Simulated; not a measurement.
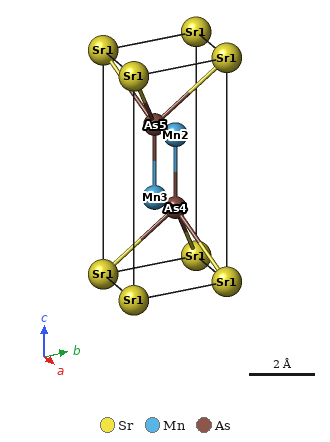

The starting structure (ball-and-stick view of the cell of the calculation, seen slightly off an axis; atoms are numbered from 1 in the order of the input). Near neighbours in the crystal (not all of them lie inside the picture): Sr has 6 As at 3.03 Å; Mn has 4 As at 2.30 to 2.42 Å; As has 4 Mn at 2.30 to 2.42 Å and 3 Sr at 3.03 Å.

# SrMn$_{2}$As$_{2}$: geometry relaxation (part 1 of 2)

- system: SrMn$_{2}$As$_{2}$ (P-3m1, 5 atoms in the cell)
- method: DFT LDA, scalar-relativistic, plane waves, PAW, spin-polarised

Figures and captions count atoms from 1; the log counts them from 0 in places.

**What the program printed**
```
Engine: dft, aarch64-unknown-linux-gnu
Pseudopotentials: kind: paw
Pseudopotential: Sr, paw, valence charge 10, recommended cutoff 420 eV (normal), Sr.paw
Pseudopotential: Mn, paw, valence charge 15, recommended cutoff 420 eV (normal), Mn.paw
Pseudopotential: As, paw, valence charge 15, recommended cutoff 420 eV (normal), As.paw
Functional definition: SPW92
  exchange = slater_x
  correlation = pw_c
Crystal: 5 atoms, lattice volume = 96.325 Å³
Basis set: ecut = 420 eV, 1919 PW (Γ)
Bands: 46, of which v1, the nominal top of the filled ones, is band 35 counted from 1 (34 counted from 0)
Symmetry: 6 space group operations
Space group: P3m1 (ITA 156), of the structure as read, at distance tolerance 4.6e-5 Å
Magnetic group: BNS 164.87 (UNI 1317), of the structure as read, at distance tolerance 4.6e-5 Å
k-points: 100 of 864 (time reversal used)
Non-local potential: Sr, projectors of the file, l = 0: 3, l = 1: 2, l = 2: 2
Non-local potential: Mn, projectors of the file, l = 0: 3, l = 1: 2, l = 2: 3, l = 3: 1
Non-local potential: As, projectors of the file, l = 0: 2, l = 1: 2, l = 2: 3, l = 3: 1
PAW form: soft (Blöchl's): semilocal exchange-correlation on the pseudo side does not see the compensation charge
PAW frozen core: Sr, regenerated for the run's functional, and the local potential with it (the file was generated under x = pbe(κ = 0.804, μ = 0.2195149727645171), c = pbe(β = 0.06672455060314922))
PAW frozen core: Mn, regenerated for the run's functional, and the local potential with it (the file was generated under x = pbe(κ = 0.804, μ = 0.2195149727645171), c = pbe(β = 0.06672455060314922))
PAW frozen core: As, regenerated for the run's functional, and the local potential with it (the file was generated under x = pbe(κ = 0.804, μ = 0.2195149727645171), c = pbe(β = 0.06672455060314922))
PAW one-centre angular grid: Sr, 110 points (default); XC on 64 Gauss nodes
PAW one-centre angular grid: Mn, 590 points (default); XC on 64 Gauss nodes
PAW one-centre angular grid: As, 590 points (default); XC on 64 Gauss nodes
Initial density: superposition of atomic densities (chi_scale 0.1, normalization cell, long waves kept (reshape's long-wave potential 0.09 eV rms))
Starting moments: Σ|m| = 6.02 μB on 2 of 5 sites
Starting magnetic order: antiferromagnet; an inversion exchanges its spin sublattices: spin-degenerate at every k-point
Initial wavefunctions: pseudopotential atomic-orbital guess
Functional: x = slater, c = lda
SCF iter   1: F=—  HF=-20675.774518 eV  |F-HF|=—  |Δ(HF+E_count)|=         —  Δρ=2.34e-2 (↑2.34e-2 ↓2.34e-2)  dr2=4.29e0  dr2_m=1.24e-1  M=-0.000 μB ∫|m|=6.284 μB  β_m=0.30  ethr=3.10e-3  ⟨swp⟩=7.2  Hψ=40601  notcnv=0  defer=53
Mixer restart at iter 1: flushing history
preconditioner: auto → Kerker (q_TF=auto, 2.587 Å⁻¹)  [metal: Δε(μ)=0.045 eV  Ē_g=9.571 eV  σ=0.050 eV  W_gap=0.42  n_scr=34 (ndim 8)  ℏωp=21.4 eV  f_vac=0.000  D(μ)=2.37/eV (n_scr^D=22)]
spin=Collinear: Kerker preconditioning applied to the charge; magnetization (m = ρ↑ − ρ↓) channel mixes plain (no charge-response kernel on spin).
SCF iter   2: F=—  HF=-20675.693082 eV  |F-HF|=—  |Δ(HF+E_count)|=   8.14e-2  Δρ=1.89e-2 (↑1.89e-2 ↓1.89e-2)  dr2=2.40e0  dr2_m=8.77e-2  M=-0.000 μB ∫|m|=6.338 μB  β_m=0.65  ethr=3.10e-3  ⟨swp⟩=2.0  Hψ=11767  notcnv=0  defer=1089
SCF iter   3: F=—  HF=-20676.539449 eV  |F-HF|=—  |Δ(HF+E_count)|=   8.46e-1  Δρ=1.03e-2 (↑1.03e-2 ↓1.02e-2)  dr2=2.25e-1  dr2_m=2.77e-2  M=0.000 μB ∫|m|=6.319 μB  β_m=0.59  ethr=3.10e-3  ⟨swp⟩=3.0  Hψ=14378  notcnv=0  defer=1108
SCF iter   4: F=—  HF=-20676.429655 eV  |F-HF|=—  |Δ(HF+E_count)|=         —  Δρ=6.99e-3 (↑6.96e-3 ↓6.99e-3)  dr2=1.54e-1  dr2_m=2.54e-2  M=0.000 μB ∫|m|=6.192 μB  β_m=0.59  ethr=3.22e-4  ⟨swp⟩=3.1  Hψ=19534  notcnv=0  defer=1058
Mixer restart at iter 4: flushing history
SCF iter   5: F=—  HF=-20676.412748 eV  |F-HF|=—  |Δ(HF+E_count)|=   1.69e-2  Δρ=5.43e-3 (↑5.43e-3 ↓5.41e-3)  dr2=3.96e-2  dr2_m=1.84e-2  M=-0.000 μB ∫|m|=6.129 μB  β_m=0.80  ethr=2.20e-4  ⟨swp⟩=2.0  Hψ=11896  notcnv=0  defer=1058
SCF iter   6: F=—  HF=-20676.404784 eV  |F-HF|=—  |Δ(HF+E_count)|=   7.96e-3  Δρ=3.20e-3 (↑3.20e-3 ↓3.14e-3)  dr2=2.90e-2  dr2_m=3.16e-3  M=0.000 μB ∫|m|=6.181 μB  β_m=0.68  ethr=5.65e-5  ⟨swp⟩=3.0  Hψ=17840  notcnv=0  defer=1058
SCF iter   7: F=—  HF=-20676.395374 eV  |F-HF|=—  |Δ(HF+E_count)|=   9.41e-3  Δρ=1.08e-3 (↑1.08e-3 ↓1.07e-3)  dr2=4.99e-3  dr2_m=1.80e-4  M=-0.000 μB ∫|m|=6.149 μB  β_m=0.84  ethr=4.15e-5  ⟨swp⟩=2.0  Hψ=12314  notcnv=0  defer=1058
SCF iter   8: F=—  HF=-20676.396207 eV  |F-HF|=—  |Δ(HF+E_count)|=   8.33e-4  Δρ=5.16e-4 (↑5.16e-4 ↓4.90e-4)  dr2=1.24e-3  dr2_m=3.90e-5  M=0.000 μB ∫|m|=6.182 μB  β_m=0.92  ethr=7.13e-6  ⟨swp⟩=2.1  Hψ=13173  notcnv=0  defer=1044
SCF iter   9: F=—  HF=-20676.396125 eV  |F-HF|=—  |Δ(HF+E_count)|=   8.24e-5  Δρ=2.56e-4 (↑2.56e-4 ↓2.45e-4)  dr2=2.81e-4  dr2_m=1.85e-5  M=-0.000 μB ∫|m|=6.176 μB  β_m=0.74  ethr=1.78e-6  ⟨swp⟩=2.0  Hψ=15058  notcnv=0  defer=1040
SCF iter  10: F=—  HF=-20676.395967 eV  |F-HF|=—  |Δ(HF+E_count)|=   1.57e-4  Δρ=1.37e-4 (↑1.12e-4 ↓1.37e-4)  dr2=5.60e-5  dr2_m=6.64e-6  M=0.000 μB ∫|m|=6.172 μB  β_m=0.87  ethr=4.01e-7  ⟨swp⟩=2.0  Hψ=14594  notcnv=0  defer=1040
SCF iter  11: F=—  HF=-20676.395964 eV  |F-HF|=—  |Δ(HF+E_count)|=   3.82e-6  Δρ=1.17e-4 (↑1.17e-4 ↓4.80e-5)  dr2=2.58e-5  dr2_m=1.90e-6  M=-0.000 μB ∫|m|=6.171 μB  β_m=0.79  ethr=8.00e-8  ⟨swp⟩=1.2  Hψ=9345  notcnv=0  defer=1040
SCF iter  12: F=—  HF=-20676.395960 eV  |F-HF|=—  |Δ(HF+E_count)|=   3.24e-6  Δρ=5.57e-5 (↑1.66e-5 ↓5.57e-5)  dr2=4.93e-6  dr2_m=3.90e-7  M=0.000 μB ∫|m|=6.171 μB  β_m=0.67  ethr=3.69e-8  ⟨swp⟩=2.0  Hψ=12437  notcnv=0  defer=1040
SCF iter  13: F=—  HF=-20676.395960 eV  |F-HF|=—  |Δ(HF+E_count)|=   6.39e-7  Δρ=4.38e-6 (↑4.38e-6 ↓4.33e-6)  dr2=1.03e-7  dr2_m=4.77e-10  M=0.000 μB ∫|m|=6.172 μB  β_m=0.83  ethr=7.04e-9  ⟨swp⟩=2.0  Hψ=13136  notcnv=0  defer=1040
SCF iter  14: F=—  HF=-20676.395960 eV  |F-HF|=—  |Δ(HF+E_count)|=   1.67e-8  Δρ=4.38e-6 (↑4.38e-6 ↓3.64e-6)  dr2=2.16e-8  dr2_m=1.16e-8  M=0.000 μB ∫|m|=6.172 μB  β_m=0.92  ethr=1.46e-10  ⟨swp⟩=2.0  Hψ=11606  notcnv=0  defer=1040
SCF iter  15: F=-20676.395960 eV  HF=-20676.395960 eV  |F-HF|=3.32e-8  |Δ(HF+E_count)|=   1.27e-8  Δρ=2.50e-6 (↑2.50e-6 ↓2.10e-6)  dr2=3.56e-8  dr2_m=2.05e-10  M=-0.000 μB ∫|m|=6.172 μB  ethr=3.09e-11  ⟨swp⟩=9.9  Hψ=40274  notcnv=0
SCF 1 converged in 15 iterations: F = -20676.395960 eV  dr2 = 3.56e-8
  greatest PAW one-centre occupation: 1.002 electrons in one spin orbital (limit 2), on the Mn atom at site 2 (counted from 0), in its partial waves of l = 1
relax step   1: F+E_penalty+E_count = -20676.39595975 eV  Δ(F+E_penalty+E_count) = +0.000e0 eV  max|allowed force component| = 6.065e-2 eV/Å  Δτ_max = 0.0000 Å  P = +1.409 GPa  Ω = 96.325 Å³  fix = [volume]  reactions: volume +1.409 GPa  (15 SCF iters, dr2 threshold 1.00e-7 eV, accepted)
Initial density: handed on by an earlier stage of this run
Starting moments: Σ|m| = 6.02 μB on 2 of 5 sites; this step starts from the density that it was given
Initial wavefunctions: those handed on with the density
iter 1 solved again at ethr=7.66e-8 eV; its pass at ethr=3.10e-3 eV (dr2=5.36e-5 eV) is discarded
SCF iter   1: F=—  HF=-20676.396292 eV  |F-HF|=—  |Δ(HF+E_count)|=         —  Δρ=2.15e-4 (↑2.15e-4 ↓2.15e-4)  dr2=5.25e-5  dr2_m=2.80e-5  M=-0.000 μB ∫|m|=6.177 μB  β_m=0.65  ethr=7.66e-8  ⟨swp⟩=3.0  Hψ=40167  notcnv=0
preconditioner: auto → Kerker (q_TF=auto, 2.115 Å⁻¹)  [metal: Δε(μ)=0.002 eV  Ē_g=9.558 eV  σ=0.050 eV  W_gap=0.02  n_scr=22 (ndim 8)  ℏωp=21.4 eV  f_vac=0.001  D(μ)=3.73/eV (n_scr^D=34)]
spin=Collinear: Kerker preconditioning applied to the charge; magnetization (m = ρ↑ − ρ↓) channel mixes plain (no charge-response kernel on spin).
SCF iter   2: F=—  HF=-20676.396280 eV  |F-HF|=—  |Δ(HF+E_count)|=   1.12e-5  Δρ=8.78e-5 (↑8.78e-5 ↓8.71e-5)  dr2=1.43e-5  dr2_m=2.16e-6  M=-0.000 μB ∫|m|=6.176 μB  β_m=0.49  ethr=7.50e-8  ⟨swp⟩=2.0  Hψ=15147  notcnv=0
SCF iter   3: F=—  HF=-20676.396288 eV  |F-HF|=—  |Δ(HF+E_count)|=   7.60e-6  Δρ=7.48e-5 (↑7.47e-5 ↓7.48e-5)  dr2=2.60e-6  dr2_m=4.20e-6  M=-0.000 μB ∫|m|=6.178 μB  β_m=0.59  ethr=2.04e-8  ⟨swp⟩=2.0  Hψ=15798  notcnv=0
SCF iter   4: F=—  HF=-20676.396296 eV  |F-HF|=—  |Δ(HF+E_count)|=   7.74e-6  Δρ=4.59e-5 (↑4.59e-5 ↓4.58e-5)  dr2=2.98e-6  dr2_m=1.66e-6  M=-0.000 μB ∫|m|=6.180 μB  β_m=0.59  ethr=3.71e-9  ⟨swp⟩=2.0  Hψ=15788  notcnv=0
SCF iter   5: F=—  HF=-20676.396299 eV  |F-HF|=—  |Δ(HF+E_count)|=   2.99e-6  Δρ=3.30e-5 (↑3.06e-5 ↓3.30e-5)  dr2=6.39e-7  dr2_m=7.33e-7  M=-0.000 μB ∫|m|=6.182 μB  β_m=0.84  ethr=3.71e-9  ⟨swp⟩=2.2  Hψ=15980  notcnv=0
SCF iter   6: F=—  HF=-20676.396298 eV  |F-HF|=—  |Δ(HF+E_count)|=   4.23e-7  Δρ=6.99e-6 (↑6.99e-6 ↓4.04e-6)  dr2=1.03e-7  dr2_m=5.76e-9  M=0.000 μB ∫|m|=6.182 μB  β_m=0.69  ethr=9.13e-10  ⟨swp⟩=2.0  Hψ=14894  notcnv=0
SCF iter   7: F=-20676.396298 eV  HF=-20676.396298 eV  |F-HF|=7.41e-8  |Δ(HF+E_count)|=   5.37e-8  Δρ=5.01e-6 (↑5.01e-6 ↓3.60e-6)  dr2=8.17e-8  dr2_m=3.45e-9  M=0.000 μB ∫|m|=6.182 μB  ethr=1.47e-10  ⟨swp⟩=2.3  Hψ=32481  notcnv=0
SCF 2 converged in 7 iterations: F = -20676.396298 eV  dr2 = 8.17e-8
  greatest PAW one-centre occupation: 1.002 electrons in one spin orbital (limit 2), on the Mn atom at site 1 (counted from 0), in its partial waves of l = 1
relax step   2: F+E_penalty+E_count = -20676.39629825 eV  Δ(F+E_penalty+E_count) = -3.385e-4 eV  max|allowed force component| = 2.415e-2 eV/Å  Δτ_max = 0.0022 Å  P = +1.368 GPa  Ω = 96.325 Å³  energy of the carried Pulay correction = -3.044e-18 eV  fix = [volume]  reactions: volume +1.368 GPa  (7 SCF iters, dr2 threshold 2.39e-7 eV, accepted)
iter 1 solved again at ethr=4.44e-8 eV; its pass at ethr=3.10e-3 eV (dr2=3.10e-5 eV) is discarded
SCF iter   1: F=—  HF=-20676.396355 eV  |F-HF|=—  |Δ(HF+E_count)|=         —  Δρ=1.54e-4 (↑1.53e-4 ↓1.54e-4)  dr2=2.99e-5  dr2_m=1.45e-5  M=0.000 μB ∫|m|=6.186 μB  β_m=0.65  ethr=4.44e-8  ⟨swp⟩=2.0  Hψ=38999  notcnv=0
preconditioner: auto → Kerker (q_TF=auto, 2.115 Å⁻¹)  [metal: Δε(μ)=0.002 eV  Ē_g=9.557 eV  σ=0.050 eV  W_gap=0.02  n_scr=22 (ndim 8)  ℏωp=21.4 eV  f_vac=0.001  D(μ)=3.74/eV (n_scr^D=34)]
spin=Collinear: Kerker preconditioning applied to the charge; magnetization (m = ρ↑ − ρ↓) channel mixes plain (no charge-response kernel on spin).
SCF iter   2: F=—  HF=-20676.396348 eV  |F-HF|=—  |Δ(HF+E_count)|=   6.85e-6  Δρ=6.02e-5 (↑5.89e-5 ↓6.02e-5)  dr2=7.39e-6  dr2_m=8.64e-7  M=0.000 μB ∫|m|=6.185 μB  β_m=0.48  ethr=4.27e-8  ⟨swp⟩=2.0  Hψ=11296  notcnv=0
SCF iter   3: F=—  HF=-20676.396351 eV  |F-HF|=—  |Δ(HF+E_count)|=   3.69e-6  Δρ=5.38e-5 (↑5.38e-5 ↓5.37e-5)  dr2=1.35e-6  dr2_m=2.20e-6  M=0.000 μB ∫|m|=6.187 μB  β_m=0.58  ethr=1.06e-8  ⟨swp⟩=2.0  Hψ=15808  notcnv=0
SCF iter   4: F=—  HF=-20676.396355 eV  |F-HF|=—  |Δ(HF+E_count)|=   3.81e-6  Δρ=3.16e-5 (↑3.14e-5 ↓3.16e-5)  dr2=1.62e-6  dr2_m=7.64e-7  M=0.000 μB ∫|m|=6.188 μB  β_m=0.79  ethr=1.93e-9  ⟨swp⟩=2.0  Hψ=15387  notcnv=0
SCF iter   5: F=—  HF=-20676.396357 eV  |F-HF|=—  |Δ(HF+E_count)|=   1.55e-6  Δρ=2.87e-5 (↑2.87e-5 ↓2.28e-5)  dr2=6.38e-7  dr2_m=3.75e-7  M=0.000 μB ∫|m|=6.190 μB  β_m=0.90  ethr=1.93e-9  ⟨swp⟩=2.3  Hψ=16266  notcnv=0
SCF iter   6: F=—  HF=-20676.396357 eV  |F-HF|=—  |Δ(HF+E_count)|=   1.49e-7  Δρ=8.42e-6 (↑3.72e-6 ↓8.42e-6)  dr2=5.80e-8  dr2_m=1.86e-8  M=-0.000 μB ∫|m|=6.189 μB  β_m=0.72  ethr=9.11e-10  ⟨swp⟩=2.0  Hψ=15893  notcnv=0
SCF iter   7: F=—  HF=-20676.396357 eV  |F-HF|=—  |Δ(HF+E_count)|=  8.04e-10  Δρ=1.33e-6 (↑1.04e-6 ↓1.33e-6)  dr2=3.34e-9  dr2_m=5.89e-10  M=0.000 μB ∫|m|=6.189 μB  β_m=0.80  ethr=8.28e-11  ⟨swp⟩=2.0  Hψ=16118  notcnv=0
SCF iter   8: F=-20676.396357 eV  HF=-20676.396357 eV  |F-HF|=5.07e-9  |Δ(HF+E_count)|=   4.50e-9  Δρ=1.08e-6 (↑1.08e-6 ↓1.02e-6)  dr2=5.22e-9  dr2_m=2.58e-11  M=0.000 μB ∫|m|=6.189 μB  ethr=4.78e-12  ⟨swp⟩=2.0  Hψ=29217  notcnv=0
SCF 3 converged in 8 iterations: F = -20676.396357 eV  dr2 = 5.22e-9
relax step   3: F+E_penalty+E_count = -20676.39635670 eV  Δ(F+E_penalty+E_count) = -5.845e-5 eV  max|allowed force component| = 1.119e-3 eV/Å  Δτ_max = 0.0017 Å  P = +1.343 GPa  Ω = 96.325 Å³  energy of the carried Pulay correction = +6.088e-18 eV  fix = [volume]  reactions: volume +1.343 GPa  (8 SCF iters, dr2 threshold 3.65e-8 eV, accepted)
iter 1 solved again at ethr=4.99e-10 eV; its pass at ethr=3.10e-3 eV (dr2=3.49e-7 eV) is discarded
SCF iter   1: F=—  HF=-20676.396357 eV  |F-HF|=—  |Δ(HF+E_count)|=         —  Δρ=1.45e-5 (↑1.45e-5 ↓1.35e-5)  dr2=3.23e-7  dr2_m=1.46e-7  M=-0.000 μB ∫|m|=6.189 μB  β_m=0.65  ethr=4.99e-10  ⟨swp⟩=2.1  Hψ=37309  notcnv=0
preconditioner: auto → Kerker (q_TF=auto, 2.115 Å⁻¹)  [metal: Δε(μ)=0.009 eV  Ē_g=9.559 eV  σ=0.050 eV  W_gap=0.10  n_scr=22 (ndim 8)  ℏωp=21.4 eV  f_vac=0.001  D(μ)=3.74/eV (n_scr^D=34)]
spin=Collinear: Kerker preconditioning applied to the charge; magnetization (m = ρ↑ − ρ↓) channel mixes plain (no charge-response kernel on spin).
SCF iter   2: F=—  HF=-20676.396357 eV  |F-HF|=—  |Δ(HF+E_count)|=   4.56e-8  Δρ=5.02e-6 (↑4.57e-6 ↓5.02e-6)  dr2=9.47e-8  dr2_m=1.39e-8  M=-0.000 μB ∫|m|=6.189 μB  β_m=0.61  ethr=4.61e-10  ⟨swp⟩=2.0  Hψ=10780  notcnv=0
SCF iter   3: F=—  HF=-20676.396357 eV  |F-HF|=—  |Δ(HF+E_count)|=   2.99e-9  Δρ=4.14e-6 (↑4.14e-6 ↓3.34e-6)  dr2=1.86e-8  dr2_m=9.86e-9  M=-0.000 μB ∫|m|=6.189 μB  β_m=0.54  ethr=1.35e-10  ⟨swp⟩=2.0  Hψ=11277  notcnv=0
SCF iter   4: F=—  HF=-20676.396357 eV  |F-HF|=—  |Δ(HF+E_count)|=   7.08e-9  Δρ=1.11e-6 (↑1.11e-6 ↓9.82e-7)  dr2=4.54e-9  dr2_m=6.02e-10  M=-0.000 μB ∫|m|=6.189 μB  β_m=0.77  ethr=2.66e-11  ⟨swp⟩=2.1  Hψ=15524  notcnv=0
SCF iter   5: F=—  HF=-20676.396357 eV  |F-HF|=—  |Δ(HF+E_count)|=   1.06e-9  Δρ=6.67e-7 (↑3.15e-7 ↓6.67e-7)  dr2=4.38e-10  dr2_m=1.08e-10  M=-0.000 μB ∫|m|=6.189 μB  β_m=0.88  ethr=6.48e-12  ⟨swp⟩=2.0  Hψ=11611  notcnv=0
SCF iter   6: F=—  HF=-20676.396357 eV  |F-HF|=—  |Δ(HF+E_count)|=  2.36e-10  Δρ=2.99e-7 (↑1.14e-7 ↓2.99e-7)  dr2=1.33e-10  dr2_m=1.68e-11  M=-0.000 μB ∫|m|=6.189 μB  β_m=0.79  ethr=1.00e-12  ⟨swp⟩=2.0  Hψ=15498  notcnv=0
SCF iter   7: F=—  HF=-20676.396357 eV  |F-HF|=—  |Δ(HF+E_count)|=  7.28e-11  Δρ=2.02e-7 (↑2.02e-7 ↓1.73e-7)  dr2=1.42e-11  dr2_m=2.75e-11  M=-0.000 μB ∫|m|=6.189 μB  β_m=0.90  ethr=1.00e-12  ⟨swp⟩=2.2  Hψ=11973  notcnv=0
SCF iter   8: F=—  HF=-20676.396357 eV  |F-HF|=—  |Δ(HF+E_count)|=  4.00e-11  Δρ=2.60e-7 (↑2.09e-7 ↓2.60e-7)  dr2=2.77e-10  dr2_m=5.07e-12  M=-0.000 μB ∫|m|=6.189 μB  β_m=0.80  ethr=1.00e-12  ⟨swp⟩=1.0  Hψ=9201  notcnv=0
SCF iter   9: F=-20676.396357 eV  HF=-20676.396357 eV  |F-HF|=7.28e-12  |Δ(HF+E_count)|=  7.28e-12  Δρ=5.61e-8 (↑5.61e-8 ↓3.61e-8)  dr2=7.90e-12  dr2_m=5.87e-13  M=-0.000 μB ∫|m|=6.189 μB  ethr=1.00e-12  ⟨swp⟩=3.0  Hψ=26988  notcnv=0
SCF 4 converged in 9 iterations: F = -20676.396357 eV  dr2 = 7.90e-12
relax step   4: F+E_penalty+E_count = -20676.39635690 eV  Δ(F+E_penalty+E_count) = -2.044e-7 eV  max|allowed force component| = 5.392e-4 eV/Å  Δτ_max = 0.0002 Å  P = +1.342 GPa  Ω = 96.325 Å³  energy of the carried Pulay correction = -3.044e-18 eV  fix = [volume]  reactions: volume +1.342 GPa  (9 SCF iters, accepted)
Initial wavefunctions: pseudopotential atomic-orbital guess (no wavefunctions were taken with the density)
iter 1 solved again at ethr=5.92e-6 eV; its pass at ethr=3.10e-3 eV (dr2=4.14e-3 eV) is discarded
```

Time and hardware: the LDA fixed-volume relaxation behind this (5 atoms in its input) took 2.1 min (wall time) on 4 threads of Arm Neoverse V2, with a peak memory of 0.9 GiB. Launch command: `dft run input.yaml --threads 4 --pin off --max-ram 10240MiB --backend cpu --events-out ev --progress --plain --runs-dir out`. The host was shared with other jobs. The program was a development build.
